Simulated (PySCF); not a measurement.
**Two runs on C$_{2}$H$_{7}$NSi$_{2}$**

System: C$_{2}$H$_{7}$NSi$_{2}$.
Method of run A: GIAO PBE0/6-31G* NMR shielding, non-relativistic, gas phase (PySCF 2.14.0).

The geometry comes from this level: PBE0-D3(BJ)/def2-SVP. Text and figures count atoms from 1; the logs count them from 0 in places.

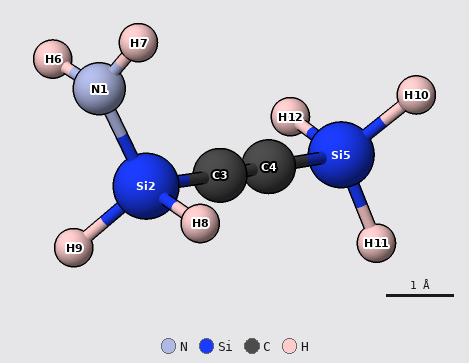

Figure 1. The structure (ball-and-stick view, seen at a tilt; atoms are numbered from 1 in the order of the input).

**The input, run A**
```
{"job": {"kind": "nmr", "xc": "PBE0", "basis": "6-31G*", "pop": true}, "charge": 0, "multiplicity": 1}
N     -2.627176     1.199831     0.356126
Si    -1.934638    -0.331620    -0.033366
C     -0.084251    -0.373427    -0.045538
C      1.141606    -0.377605    -0.050185
Si     2.974300    -0.399906    -0.064401
H     -2.543832     1.959990    -0.310336
H     -2.540491     1.550836     1.303824
H     -2.384658    -1.322038     0.984573
H     -2.386626    -0.716855    -1.399749
H      3.491553    -0.043356     1.289143
H      3.453631    -1.763132    -0.434090
H      3.480255     0.588767    -1.060797
```

The first line tells a small driver script what to run in PySCF; the rest is the geometry in Å.

Launched with:
```bash
OMP_NUM_THREADS=1 python <driver script> task.json out
```

Hardware: 1 CPU thread, shared host.

**Output (run A)**
```
coarse grid: 10824 points
cycle   1  E = -713.6743937157  dE =  2.019e-01  |g| = 4.770e-01  |ddm| = 3.196e+00
cycle   2  E = -713.6535485462  dE =  2.085e-02  |g| = 5.566e-01  |ddm| = 9.696e-01
cycle   3  E = -713.7297241596  dE = -7.618e-02  |g| = 5.770e-02  |ddm| = 5.209e-01
cycle   4  E = -713.7303200749  dE = -5.959e-04  |g| = 2.912e-02  |ddm| = 7.135e-02
cycle   5  E = -713.7305091555  dE = -1.891e-04  |g| = 1.353e-02  |ddm| = 3.348e-02
cycle   6  E = -713.7305533881  dE = -4.423e-05  |g| = 3.979e-03  |ddm| = 1.242e-02
cycle   7  E = -713.7305577836  dE = -4.396e-06  |g| = 2.285e-04  |ddm| = 3.643e-03
final grid: 94864 points
cycle   8  E = -713.6730588571  dE = -1.076e-05  |g| = 5.967e-03  |ddm| = 1.297e-02
cycle   9  E = -713.6730540072  dE =  4.850e-06  |g| = 7.683e-03  |ddm| = 1.176e-02
cycle  10  E = -713.6730678023  dE = -1.380e-05  |g| = 5.615e-04  |ddm| = 6.238e-03
cycle  11  E = -713.6730678923  dE = -9.009e-08  |g| = 1.509e-04  |ddm| = 7.519e-04
cycle  12  E = -713.6730678948  dE = -2.442e-09  |g| = 1.163e-04  |ddm| = 1.798e-04
cycle  13  E = -713.6730678983  dE = -3.503e-09  |g| = 1.794e-05  |ddm| = 9.435e-05
cycle  14  E = -713.6730678984  dE = -9.254e-11  |g| = 1.661e-06  |ddm| = 1.814e-05
converged SCF energy = -713.6730678984

GIAO shielding tensors (ppm)
atom      isotropic    diamagn.    paramagn.     s11        s22        s33       span
  0 N      255.941     321.505     -65.563    238.018    259.552    270.255     32.238
  1 Si     459.986     884.078    -424.092    433.358    436.417    510.183     76.825
  2 C       80.976     263.824    -182.848    -13.066     -6.803    262.796    275.862
  3 C       96.921     261.713    -164.792     15.073     20.235    255.454    240.381
  4 Si     483.060     885.058    -401.998    479.032    479.433    490.716     11.684
  5 H       32.140      30.173       1.967     25.388     28.308     42.723     17.335
  6 H       32.143      30.085       2.059     25.390     28.312     42.729     17.339
  7 H       27.141      29.567      -2.426     23.384     26.225     31.813      8.429
  8 H       27.138      29.663      -2.526     23.384     26.223     31.805      8.421
  9 H       27.687      29.455      -1.768     24.555     26.185     32.320      7.765
 10 H       27.685      28.874      -1.189     24.536     26.113     32.406      7.869
 11 H       27.686      29.557      -1.871     24.555     26.191     32.313      7.758
```

The input of run B differs as follows (lines with − go, lines with + come):
```diff
-"basis": "6-31G*"
+"basis": "def2-SVP"
```

Predict how the results change.

The total energy of run B is 149.1 kcal/mol higher, which measures the change of settings and not a stability. The HOMO goes from −7.41 to −7.51 eV. The LUMO goes from −0.42 to −0.56 eV. The dipole moment goes from 1.46 to 1.43 D. Of all shieldings, the largest change is that of Si5, by +26.1 ppm. The SCF takes 13 iterations against 14. The basis functions go from 92 to 113.

**Output (run B)**
```
coarse grid: 10824 points
cycle   1  E = -713.2964701222  dE =  1.646e-01  |g| = 4.627e-01  |ddm| = 3.474e+00
cycle   2  E = -713.2772243682  dE =  1.925e-02  |g| = 5.400e-01  |ddm| = 9.438e-01
cycle   3  E = -713.3475811927  dE = -7.036e-02  |g| = 5.827e-02  |ddm| = 5.264e-01
cycle   4  E = -713.3482151460  dE = -6.340e-04  |g| = 2.826e-02  |ddm| = 7.414e-02
cycle   5  E = -713.3483916858  dE = -1.765e-04  |g| = 1.347e-02  |ddm| = 3.258e-02
cycle   6  E = -713.3484358330  dE = -4.415e-05  |g| = 3.861e-03  |ddm| = 1.288e-02
cycle   7  E = -713.3484400383  dE = -4.205e-06  |g| = 2.621e-04  |ddm| = 3.789e-03
final grid: 94864 points
cycle   8  E = -713.4355218079  dE = -8.813e-06  |g| = 5.404e-03  |ddm| = 1.811e-02
cycle   9  E = -713.4355176749  dE =  4.133e-06  |g| = 6.983e-03  |ddm| = 1.073e-02
cycle  10  E = -713.4355289296  dE = -1.125e-05  |g| = 4.811e-04  |ddm| = 5.915e-03
cycle  11  E = -713.4355289998  dE = -7.017e-08  |g| = 9.854e-05  |ddm| = 6.311e-04
cycle  12  E = -713.4355290022  dE = -2.393e-09  |g| = 3.818e-05  |ddm| = 1.255e-04
cycle  13  E = -713.4355290023  dE = -1.592e-10  |g| = 2.963e-05  |ddm| = 5.061e-05
converged SCF energy = -713.4355290023

GIAO shielding tensors (ppm)
atom      isotropic    diamagn.    paramagn.     s11        s22        s33       span
  0 N      261.997     314.567     -52.570    242.275    264.785    278.931     36.656
  1 Si     479.237     883.022    -403.785    452.558    452.665    532.488     79.930
  2 C       78.684     271.222    -192.538    -16.830    -11.592    264.475    281.305
  3 C       93.081     269.129    -176.049      9.735     13.881    255.626    245.891
  4 Si     509.116     882.733    -373.617    506.351    506.689    514.306      7.955
  5 H       31.313      30.950       0.363     24.458     27.518     41.962     17.504
  6 H       31.317      30.842       0.474     24.460     27.522     41.968     17.508
  7 H       26.711      29.089      -2.378     22.956     25.844     31.332      8.376
  8 H       26.707      29.181      -2.473     22.956     25.842     31.324      8.367
  9 H       27.233      28.850      -1.617     24.064     25.680     31.956      7.892
 10 H       27.231      28.333      -1.102     24.026     25.632     32.035      8.009
 11 H       27.233      28.937      -1.703     24.064     25.687     31.949      7.885
```

**The two runs side by side**

```csv
quantity,run A,run B
outcome,converged,converged
total energy (hartree),−713.673068,−713.435529
HOMO (eV),−7.41,−7.51
LUMO (eV),−0.42,−0.56
dipole moment (D),1.46,1.43
shielding of N1 (ppm),255.9,262.0
shielding of Si2 (ppm),460.0,479.2
shielding of C3 (ppm),81.0,78.7
shielding of C4 (ppm),96.9,93.1
shielding of Si5 (ppm),483.1,509.1
shielding of H6 (ppm),32.1,31.3
shielding of H7 (ppm),32.1,31.3
SCF iterations,14,13
basis functions,92,113
wall time (shared host),7.4 s,8.3 s
```

Hardware used for the timed runs behind this: one thread of Arm Neoverse V2. The machines were shared with other jobs.
